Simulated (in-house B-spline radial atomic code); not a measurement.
# Np⁵⁴⁺: excited configurations

How much energy does it take to promote electrons of Np⁵⁴⁺ to other shells? Each configuration is solved by itself and compared with the reference.

The numbers are computed with in-house B-spline radial atomic code version 1 (non-relativistic Hartree-Fock, average of configuration, point nucleus, basis-set limit), except any that are marked as measured or tabulated.

### 1 What is computed

| Item | Value |
| --- | --- |
| element | neptunium (Z = 93) |
| charge | +54 |
| electrons | 39 |
| configuration | [Kr] 4d3 |
| Hamiltonian | non-relativistic |
| nucleus | point |

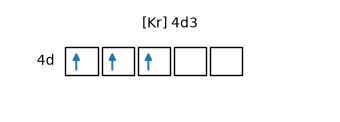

The shells outside the core, filled by Hund's rule for the drawing.

The boxes draw the filling by Hund's rule, which heavy ions in jj coupling don't follow; these runs average over all states of the configuration.

Input settings:

```ini
Z = 93
electrons = 39.0
configuration = [Kr] 4d3
hamiltonian = nr
method = hf
spin_polarised = False
```

From the earlier run of the reference: total energy -24139.215643 hartree. Levels, eight at most:

```
orbital  occupation  energy (eV)  <r> (bohr)
     2s           2     -21019.5     0.06792
     2p           6     -20420.0     0.05732
     3s           2     -7399.87      0.1660
     3p           6     -7115.25      0.1573
     3d          10     -6597.05      0.1363
     4s           2     -3568.33      0.3241
     4p           6     -3428.00      0.3197
     4d           3     -3204.45      0.3060
```

### 2 [Ar] 3d10 4s2 4p5 4d2 6s1 6g1

Input settings:

```ini
Z = 93
electrons = 39.0
configuration = [Ar] 3d10 4s2 4p5 4d2 6s1 6g1
hamiltonian = nr
method = hf
spin_polarised = False
```

The program writes no log. Results of the run, from its result record (rounded, main fields):

```text
{
  "status": "converged",
  "scf [iteration, energy, orbital gradient]": [
    [1, -23790.4054953, 13.3],
    [2, -23985.1026013, 1.8],
    [3, -23988.1051905, 0.787],
    [4, -23988.6804574, 0.344],
    [5, -23988.8132212, 0.0431],
    [6, -23988.8155114, 0.000378],
    [7, -23988.8155115, 2.34e-06],
    [8, -23988.8155115, 3.03e-08]
  ],
  "energy [hartree]": {"total": -23988.8155115, "kinetic": 23988.8154727, "nuclear": -52214.4208246, "coulomb": 4548.39363026, "exact_exchange": -311.603789848},
  "orbitals [hartree, bohr; first row names the columns]": [
    ["name", "occ", "eps", "<r>"],
    ["1s", 2.0, -3911.5095, 0.016258],
    ["2s", 2.0, -776.74293, 0.067896],
    ["2p", 6.0, -754.77793, 0.0573],
    ["3s", 2.0, -275.4817, 0.16571],
    ["3p", 6.0, -265.05195, 0.15712],
    ["3d", 10.0, -246.1736, 0.13603],
    ["4s", 2.0, -133.33579, 0.32222],
    ["4p", 5.0, -128.36284, 0.31745],
    ["4d", 2.0, -120.28337, 0.3034],
    ["6s", 1.0, -51.254925, 0.80976],
    ["6g", 1.0, -43.534831, 0.76326]
  ],
  "sum_r [bohr^k]": {"-1": 561.4454, "1": 7.558078, "2": 2.882395},
  "energy_minus_base [hartree]": 150.400132
}
```

It took 0.1 s on 1 thread, shared host.

energy_minus_base is the energy less that of the reference run.

### 3 [Kr] 4d1 5g1 6p1

Input settings:

```ini
Z = 93
electrons = 39.0
configuration = [Kr] 4d1 5g1 6p1
hamiltonian = nr
method = hf
spin_polarised = False
```

Results of the run:

```text
{
  "status": "converged",
  "scf [iteration, energy, orbital gradient]": [
    [1, -23816.2250848, 12.9],
    [2, -24011.494039, 1.79],
    [3, -24014.5055393, 0.784],
    [4, -24015.0830549, 0.344],
    [5, -24015.2167088, 0.0423],
    [6, -24015.2189673, 0.000228],
    [7, -24015.2189674, 3.61e-06],
    [8, -24015.2189674, 4.28e-08]
  ],
  "energy [hartree]": {"total": -24015.2189674, "kinetic": 24015.218924, "nuclear": -52289.2425035, "coulomb": 4573.28712681, "exact_exchange": -314.482514649},
  "orbitals [hartree, bohr; first row names the columns]": [
    ["name", "occ", "eps", "<r>"],
    ["1s", 2.0, -3910.7421, 0.016259],
    ["2s", 2.0, -776.17496, 0.067899],
    ["2p", 6.0, -754.20827, 0.057298],
    ["3s", 2.0, -274.88067, 0.1657],
    ["3p", 6.0, -264.48936, 0.15692],
    ["3d", 10.0, -245.58398, 0.13601],
    ["4s", 2.0, -132.89629, 0.3224],
    ["4p", 6.0, -127.71334, 0.31785],
    ["4d", 1.0, -119.77806, 0.30363],
    ["5g", 1.0, -63.159583, 0.46731],
    ["6p", 1.0, -49.782986, 0.81593]
  ],
  "sum_r [bohr^k]": {"-1": 562.2499, "1": 7.283914, "2": 2.487799},
  "energy_minus_base [hartree]": 123.996676
}
```

Run time: 0.08 s. Hardware: 1 thread, shared host.

### 4 Energies above the reference

| net move | configuration | energy above the reference (eV) | largest <r> (bohr) |
| --- | --- | --- | --- |
| 2×4d → 5g, 6p | [Kr] 4d1 5g1 6p1 | 3374.12 | 0.816 |
| 4d, 4p → 6g, 6s | [Ar] 3d10 4s2 4p5 4d2 6s1 6g1 | 4092.60 | 0.810 |

**Reading.** The energies run from 3374.12 eV (2×4d → 5g, 6p) to 4092.60 eV (4d, 4p → 6g, 6s). 2 of them lie more than 2 % above the ionisation threshold that Koopmans' theorem gives (3204.45 eV), where such states can decay by emitting an electron. These are averages over configurations, without correlation, not spectroscopic levels.
